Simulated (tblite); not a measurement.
## Run report: C6H18N2Si, geometry relaxation (part 1 of 3)

The run: geometry relaxation of C6H18N2Si, SMILES CC(C)N[SiH2]CN(C)C. Method and program: GFN2-xTB geometry optimisation, gas phase (tblite 0.8.0).

It belongs to a series of runs on one base structure; here: H on C replaced by NMe2.

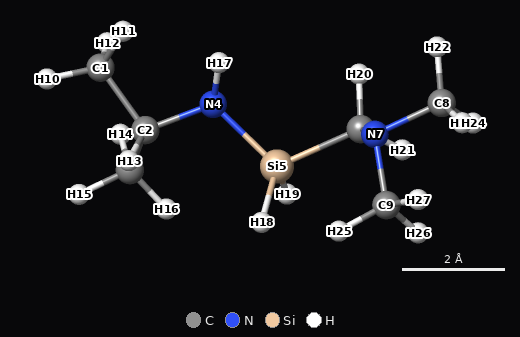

*The structure as given in the input (ball-and-stick view, seen at a tilt; atoms are numbered from 1 in the order of the input).*

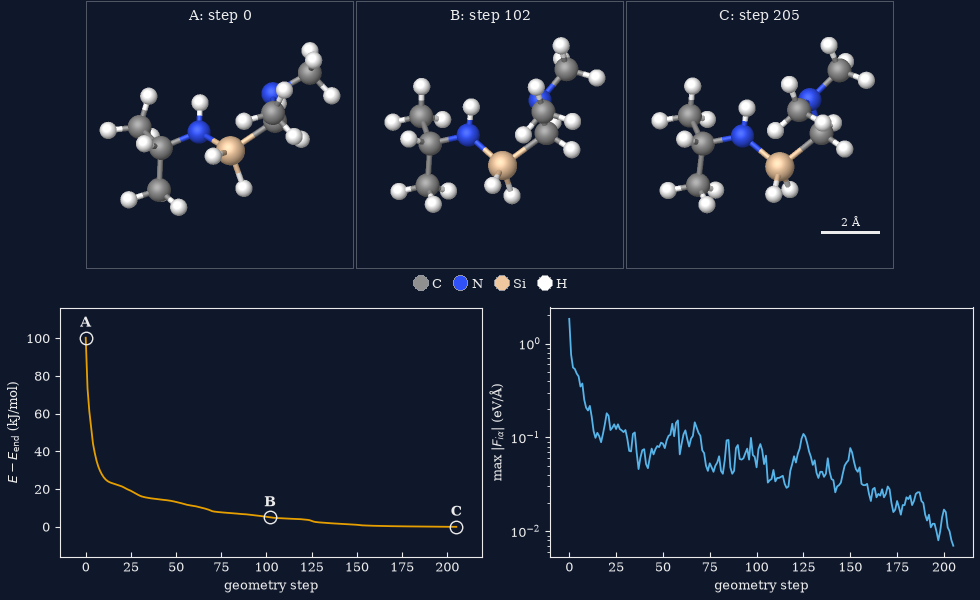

*Frames of the relaxation (ball-and-stick view, seen at a tilt) above the curves, on which the letters mark them (steps are counted from 0).*

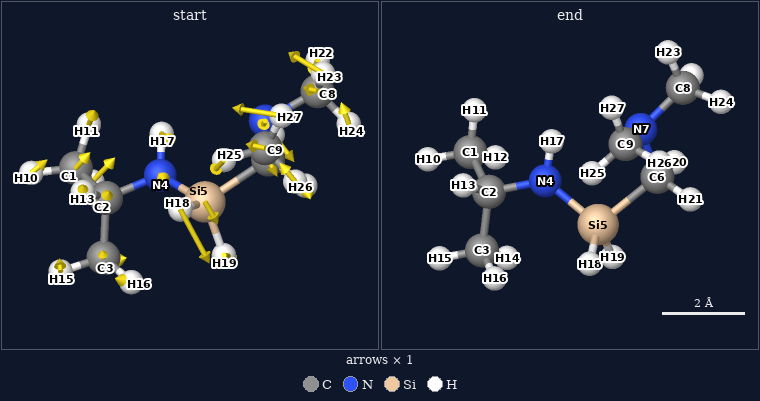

*Before (left) and after (right) the relaxation, at one scale (ball-and-stick view, seen at a tilt). The yellow arrows give the displacements, at true length.*

The atom that moves furthest after the best rigid fit is H18 (1.58 Å). By element the largest moves are H 1.58 Å, N 0.71 Å, Si 0.70 Å, C 0.64 Å. Among the contacts that change: N4–Si5 1.765 → 1.704 Å, C3–H14 1.129 → 1.086 Å, N7–C9 1.479 → 1.446 Å, C1–H11 1.119 → 1.088 Å. Among the angles that change: C2–N4–Si5 115.1° → 130.3°, N4–Si5–C6 112.0° → 103.2°, N7–C8–H24 104.0° → 112.8°. After 205 geometry steps the energy has fallen by 100.3 kJ/mol. Largest force component: 1.8 eV/Å at the start, 0.007 eV/Å at the end. (Atoms are counted from 1 in the order of the input.)

The input that produced these results follows, with the program's output.

### Input file
```
{"job": {"kind": "relax", "xc": "GFN2-xTB", "basis": "xTB"}, "charge": 0, "multiplicity": 1}
C     -3.490900     1.015500     0.660500
C     -2.521500    -0.123400     0.378500
C     -3.215100    -1.019600    -0.613000
N     -1.335400     0.513600    -0.125200
Si    -0.007200    -0.579700    -0.518900
C      1.604700     0.340400    -0.779400
N      2.447000     0.354800     0.396900
C      3.658400     1.110300     0.027600
C      2.982300    -0.986200     0.717400
H     -4.335000     0.708600     1.301700
H     -2.870200     1.820800     1.128000
H     -3.830200     1.453000    -0.310900
H     -2.396300    -0.697600     1.321400
H     -3.813300    -0.388400    -1.333200
H     -4.010500    -1.581300    -0.049600
H     -2.553800    -1.728200    -1.076700
H     -1.081500     1.383200     0.359000
H      0.206100    -1.651000     0.449100
H     -0.316100    -1.192200    -1.820500
H      1.361700     1.403900    -0.992000
H      2.140300    -0.030300    -1.682900
H      3.447900     2.203100     0.035200
H      4.457800     0.822100     0.737800
H      3.922500     0.720200    -0.985100
H      2.290500    -1.569500     1.347000
H      3.320400    -1.518200    -0.183400
H      3.917600    -0.757500     1.304500
```

The first line tells a small driver script what to run in tblite; the rest is the geometry in Å.

Command:
```bash
OMP_NUM_THREADS=1 python <driver script> task.json out
```

### Log
```
step      E/eV     max force
  0    -804.90417    2.079
  1    -805.18300    0.830
  2    -805.30934    0.763
  3    -805.39952    0.739
  4    -805.48543    0.551
  5    -805.53762    0.519
  6    -805.58110    0.399
  7    -805.61333    0.423
  8    -805.63769    0.332
  9    -805.65660    0.273
 10    -805.67185    0.260
 11    -805.68328    0.227
 12    -805.69161    0.193
 13    -805.69739    0.152
 14    -805.70153    0.110
 15    -805.70493    0.139
 16    -805.70821    0.147
 17    -805.71155    0.113
 18    -805.71472    0.129
 19    -805.71786    0.155
 20    -805.72156    0.218
 21    -805.72635    0.219
 22    -805.73191    0.145
 23    -805.73702    0.135
 24    -805.74132    0.145
 25    -805.74585    0.157
 26    -805.75116    0.153
 27    -805.75690    0.193
 28    -805.76252    0.182
 29    -805.76785    0.167
 30    -805.77275    0.156
 31    -805.77670    0.117
 32    -805.77946    0.094
 33    -805.78164    0.091
 34    -805.78353    0.132
 35    -805.78489    0.154
 36    -805.78693    0.094
 37    -805.78838    0.053
 38    -805.78932    0.064
 39    -805.79061    0.081
 40    -805.79200    0.089
 41    -805.79322    0.068
 42    -805.79419    0.067
 43    -805.79513    0.072
 44    -805.79628    0.081
 45    -805.79759    0.086
 46    -805.79898    0.082
 47    -805.80053    0.098
 48    -805.80239    0.119
 49    -805.80455    0.121
 50    -805.80684    0.101
 51    -805.80910    0.083
 52    -805.81147    0.104
 53    -805.81419    0.112
 54    -805.81702    0.120
 55    -805.81975    0.142
 56    -805.82241    0.119
 57    -805.82450    0.213
 58    -805.82612    0.184
 59    -805.82770    0.082
 60    -805.82973    0.094
 61    -805.83103    0.116
 62    -805.83370    0.125
 63    -805.83598    0.103
 64    -805.83843    0.098
 65    -805.84075    0.109
 66    -805.84339    0.122
 67    -805.84637    0.172
 68    -805.84953    0.145
 69    -805.85348    0.140
 70    -805.85758    0.104
 71    -805.85961    0.078
 72    -805.86100    0.092
 73    -805.86206    0.064
 74    -805.86315    0.064
 75    -805.86411    0.058
 76    -805.86489    0.051
 77    -805.86561    0.046
 78    -805.86643    0.055
 79    -805.86735    0.064
 80    -805.86817    0.070
 81    -805.86883    0.049
 82    -805.86945    0.051
 83    -805.87021    0.062
 84    -805.87122    0.096
 85    -805.87236    0.097
 86    -805.87321    0.053
 87    -805.87374    0.045
 88    -805.87430    0.047
 89    -805.87511    0.080
 90    -805.87621    0.089
 91    -805.87745    0.074
 92    -805.87853    0.061
 93    -805.87946    0.072
 94    -805.88046    0.070
 95    -805.88172    0.084
 96    -805.88317    0.077
 97    -805.88449    0.108
 98    -805.88593    0.092
 99    -805.88732    0.085
100    -805.88892    0.064
101    -805.89012    0.079
102    -805.89155    0.090
103    -805.89285    0.086
104    -805.89400    0.059
105    -805.89480    0.077
106    -805.89550    0.048
107    -805.89596    0.043
108    -805.89638    0.041
109    -805.89696    0.049
110    -805.89759    0.041
111    -805.89811    0.046
112    -805.89856    0.047
113    -805.89904    0.050
114    -805.89961    0.053
115    -805.90009    0.036
116    -805.90039    0.029
117    -805.90063    0.033
118    -805.90099    0.044
119    -805.90160    0.054
120    -805.90244    0.065
121    -805.90336    0.074
122    -805.90432    0.078
123    -805.90556    0.081
124    -805.90762    0.098
125    -805.91100    0.111
126    -805.91462    0.109
127    -805.91679    0.091
128    -805.91822    0.072
129    -805.91909    0.070
130    -805.91990    0.061
131    -805.92064    0.067
132    -805.92145    0.054
133    -805.92193    0.049
134    -805.92282    0.046
135    -805.92355    0.055
136    -805.92429    0.047
137    -805.92485    0.043
138    -805.92551    0.062
139    -805.92620    0.053
140    -805.92676    0.046
141    -805.92715    0.037
142    -805.92756    0.035
143    -805.92795    0.038
144    -805.92841    0.038
145    -805.92896    0.043
146    -805.92957    0.053
147    -805.93022    0.057
148    -805.93083    0.056
149    -805.93150    0.062
150    -805.93241    0.083
151    -805.93358    0.076
152    -805.93474    0.055
153    -805.93560    0.053
154    -805.93606    0.046
155    -805.93645    0.053
156    -805.93680    0.037
157    -805.93730    0.036
158    -805.93755    0.034
159    -805.93785    0.035
160    -805.93813    0.033
161    -805.93838    0.028
162    -805.93861    0.030
163    -805.93885    0.030
164    -805.93908    0.023
165    -805.93927    0.027
166    -805.93943    0.025
167    -805.93959    0.032
168    -805.93980    0.030
169    -805.94004    0.033
170    -805.94024    0.038
171    -805.94039    0.036
172    -805.94053    0.027
173    -805.94068    0.020
174    -805.94082    0.020
175    -805.94094    0.021
176    -805.94105    0.018
177    -805.94115    0.020
178    -805.94126    0.022
179    -805.94138    0.020
180    -805.94150    0.027
181    -805.94164    0.033
182    -805.94178    0.030
183    -805.94193    0.025
184    -805.94209    0.027
185    -805.94227    0.026
186    -805.94248    0.032
187    -805.94267    0.034
188    -805.94282    0.025
189    -805.94292    0.022
190    -805.94300    0.018
191    -805.94307    0.017
192    -805.94314    0.016
193    -805.94319    0.015
194    -805.94323    0.014
195    -805.94326    0.013
196    -805.94330    0.011
197    -805.94335    0.011
198    -805.94338    0.012
199    -805.94343    0.016
200    -805.94348    0.020
201    -805.94354    0.018
202    -805.94359    0.013
203    -805.94363    0.013
204    -805.94365    0.011
205    -805.94367    0.008
```

### Trajectory as extended XYZ (Å, eV, eV/Å), 18 of the 206 frames kept, from step=0 to step=205
```
27
Properties=species:S:1:pos:R:3:forces:R:3 step=0 energy=-804.90417
C    -3.4909    1.0155    0.6605    0.1700   1.2500   0.1290
C    -2.5215   -0.1234    0.3785   -0.9260   0.7700   0.4990
C    -3.2151   -1.0196   -0.6130   -1.8400  -0.1710  -0.0580
N    -1.3354    0.5136   -0.1252    1.7800  -1.0350  -0.2910
Si   -0.0072   -0.5797   -0.5189   -0.9830   0.4120  -0.1240
C     1.6047    0.3404   -0.7794   -0.3160   0.8910  -0.0770
N     2.4470    0.3548    0.3969    1.2830  -0.5930  -0.2060
C     3.6584    1.1103    0.0276   -0.3380  -0.0920  -0.0060
C     2.9823   -0.9862    0.7174    0.4900   0.7110   0.8240
H    -4.3350    0.7086    1.3017    0.4270   0.3640  -0.4320
H    -2.8702    1.8208    1.1280   -0.9640  -0.4550   0.1440
H    -3.8302    1.4530   -0.3109   -0.0110  -0.4190   0.8720
H    -2.3963   -0.6976    1.3214    0.4580   0.1730  -0.2330
H    -3.8133   -0.3884   -1.3332    1.0700  -0.8430   0.2860
H    -4.0105   -1.5813   -0.0496    0.7610   0.2780  -0.4790
H    -2.5538   -1.7282   -1.0767    0.0290  -0.0190  -0.3100
H    -1.0815    1.3832    0.3590   -0.2650  -0.6590  -0.2130
H     0.2061   -1.6510    0.4491   -0.1290  -0.1370   0.1400
H    -0.3161   -1.1922   -1.8205   -0.1020  -0.0460  -0.0190
H     1.3617    1.4039   -0.9920    0.1610  -0.4450  -0.0010
H     2.1403   -0.0303   -1.6829   -0.1400  -0.0290   0.3560
H     3.4479    2.2031    0.0352    0.2880  -0.8100  -0.1410
H     4.4578    0.8221    0.7378   -0.2720   0.8850  -0.4680
H     3.9225    0.7202   -0.9851    0.4360   0.7730   0.3720
H     2.2905   -1.5695    1.3470    0.3310   0.2330  -0.5580
H     3.3204   -1.5182   -0.1834   -0.3660  -0.1420   0.1250
H     3.9176   -0.7575    1.3045   -1.0310  -0.8450  -0.1300
27
Properties=species:S:1:pos:R:3:forces:R:3 step=12 energy=-805.69161
C    -3.5025    1.0914    0.7014    0.0270   0.0280  -0.0270
C    -2.5730   -0.0795    0.3889    0.0640  -0.0250  -0.0330
C    -3.2491   -1.0288   -0.6002   -0.0400  -0.0060   0.0190
N    -1.3129    0.4083   -0.1566    0.0780  -0.0310   0.0790
Si   -0.0117   -0.6525   -0.5381    0.0150  -0.0070   0.0400
C     1.6126    0.3384   -0.7317   -0.0800  -0.0320  -0.0720
N     2.5774    0.3373    0.3584   -0.1660   0.0400   0.0860
C     3.7139    1.1635   -0.0066   -0.0360  -0.0430  -0.0070
C     2.9924   -1.0012    0.7177    0.0530  -0.0110  -0.0230
H    -4.3530    0.7609    1.2893   -0.0570  -0.0630  -0.0330
H    -2.9963    1.8756    1.2560    0.1310  -0.0300   0.1380
H    -3.8604    1.5314   -0.2230   -0.0670   0.0330  -0.1020
H    -2.3772   -0.6396    1.3196   -0.0180   0.0340  -0.0130
H    -3.7153   -0.4697   -1.4062    0.0850   0.0360  -0.0610
H    -4.0211   -1.6037   -0.0987   -0.0700  -0.0010   0.0680
H    -2.5323   -1.7205   -1.0288    0.0200   0.0180   0.0720
H    -1.0484    1.2794    0.2814   -0.0370   0.0400  -0.0110
H     0.1439   -1.7428    0.4447   -0.0730   0.0060  -0.0950
H    -0.3293   -1.2474   -1.8529    0.0830   0.0020   0.0690
H     1.3745    1.3843   -0.9414   -0.0310  -0.0210  -0.0050
H     2.0963   -0.0547   -1.6437    0.0150   0.0200  -0.0570
H     3.4078    2.2093   -0.0336   -0.0290  -0.0010   0.0140
H     4.5098    1.0482    0.7255   -0.0230   0.0540   0.0910
H     4.1193    0.9013   -0.9944    0.0630  -0.0390  -0.0840
H     2.1928   -1.5188    1.2418   -0.0270   0.0650  -0.0280
H     3.2738   -1.5975   -0.1597    0.0570  -0.0880  -0.0940
H     3.8483   -0.9462    1.3849    0.0630   0.0210   0.0690
27
Properties=species:S:1:pos:R:3:forces:R:3 step=24 energy=-805.74132
C    -3.4833    1.1027    0.7124   -0.0020   0.0570   0.0040
C    -2.5573   -0.0733    0.4065   -0.0740   0.0040   0.0330
C    -3.2241   -1.0202   -0.5846   -0.0690  -0.0390   0.0040
N    -1.2777    0.3859   -0.1001   -0.0470   0.0050  -0.0260
Si   -0.0088   -0.6863   -0.5319   -0.0090   0.0460  -0.0560
C     1.5942    0.3250   -0.7621    0.0470  -0.0010   0.0340
N     2.5552    0.3294    0.3310    0.0810  -0.0770  -0.0320
C     3.6875    1.1751   -0.0027   -0.0320   0.0090   0.0000
C     2.9966   -1.0028    0.6883    0.0220  -0.0560   0.0250
H    -4.3803    0.7433    1.2141    0.0330   0.0330  -0.0390
H    -2.9899    1.8210    1.3639    0.0030  -0.0170   0.0640
H    -3.7807    1.6218   -0.1964    0.0540  -0.0580  -0.0450
H    -2.4044   -0.6223    1.3504    0.0480  -0.0650  -0.0050
H    -3.5761   -0.4842   -1.4616    0.0780   0.0640  -0.0070
H    -4.0759   -1.4936   -0.1062   -0.0720  -0.0550  -0.0170
H    -2.5292   -1.7866   -0.9090    0.0000  -0.0180   0.0570
H    -1.0709    1.3143    0.2335    0.1380  -0.0160  -0.0400
H     0.0568   -1.8248    0.4038    0.0630   0.0720  -0.0080
H    -0.2552   -1.2797   -1.8634   -0.0880   0.0170   0.0130
H     1.3332    1.3693   -0.9538   -0.0390  -0.0130   0.0170
H     2.0787   -0.0356   -1.6878    0.0040  -0.0440   0.0300
H     3.3395    2.2029   -0.1051    0.0190   0.0180   0.0110
H     4.4232    1.1304    0.8016   -0.0590   0.0500  -0.0300
H     4.1851    0.8885   -0.9466   -0.0520  -0.0520   0.0660
H     2.1885   -1.5367    1.1799   -0.0530   0.0040  -0.0080
H     3.3303   -1.6049   -0.1719   -0.0050   0.0910  -0.0650
H     3.8251   -0.9319    1.3916    0.0090   0.0420   0.0190
```

Timing: the GFN2-xTB geometry optimisation behind this (27 atoms in its input) took 2.2 s (wall time) on one thread of Arm Neoverse V1, with a peak memory of 0.18 GiB. The host was shared with other jobs.
